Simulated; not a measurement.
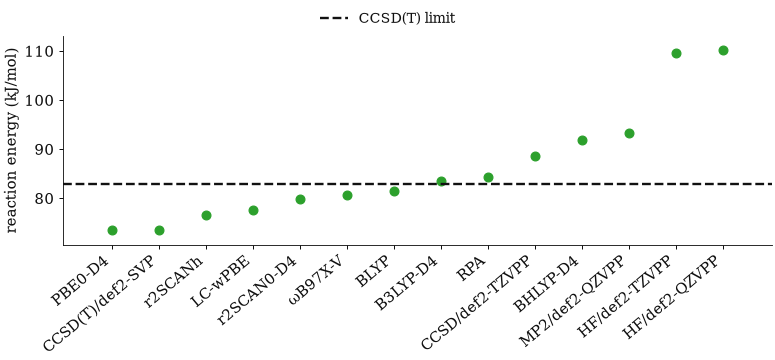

Electronic reaction energy of AlBNH₅ (B[NH][AlH2]) + C₂H₆BF (BC(C)F) → C₂H₇AlBF (CC(F)[BH][AlH2]) + BNH₄ (BN) (SMILES in brackets) at several levels (functionals in def2-TZVPP unless a basis is named), isolated molecules at PBE0-D4 triple-zeta geometries, minima by their frequencies, no zero-point or thermal terms. The line is frozen-core CCSD(T) at the basis limit (MP2 extrapolated from triple and quadruple zeta, plus CCSD(T) less MP2 in a smaller set). RPA holds a correlation term that converges slowly with the basis, so part of the distance to the limit is basis error. No dispersion term is added to r2SCANh, LC-wPBE and BLYP. The distance of CCSD(T)/def2-SVP, CCSD/def2-TZVPP and MP2/def2-QZVPP to the limit includes basis error.

> What range do the values span, the line included?

From 73.5 kJ/mol (PBE0-D4) to 110.1 kJ/mol (HF/def2-QZVPP).

> Give the values.

| level | kJ/mol | less CCSD(T) limit |
| --- | --- | --- |
| PBE0-D4 | 73.5 | −9.4 |
| CCSD(T)/def2-SVP | 73.5 | −9.4 |
| r2SCANh | 76.6 | −6.3 |
| LC-wPBE | 77.7 | −5.2 |
| r2SCAN0-D4 | 79.9 | −3.0 |
| ωB97X-V | 80.7 | −2.2 |
| BLYP | 81.6 | −1.3 |
| B3LYP-D4 | 83.6 | 0.7 |
| RPA | 84.4 | 1.5 |
| CCSD/def2-TZVPP | 88.6 | 5.7 |
| BHLYP-D4 | 91.8 | 8.9 |
| MP2/def2-QZVPP | 93.4 | 10.5 |
| HF/def2-TZVPP | 109.7 | 26.8 |
| HF/def2-QZVPP | 110.1 | 27.2 |
| CCSD(T) limit | 82.9 | 0.0 |

Known limits of this run: one conformer of each flexible molecule.
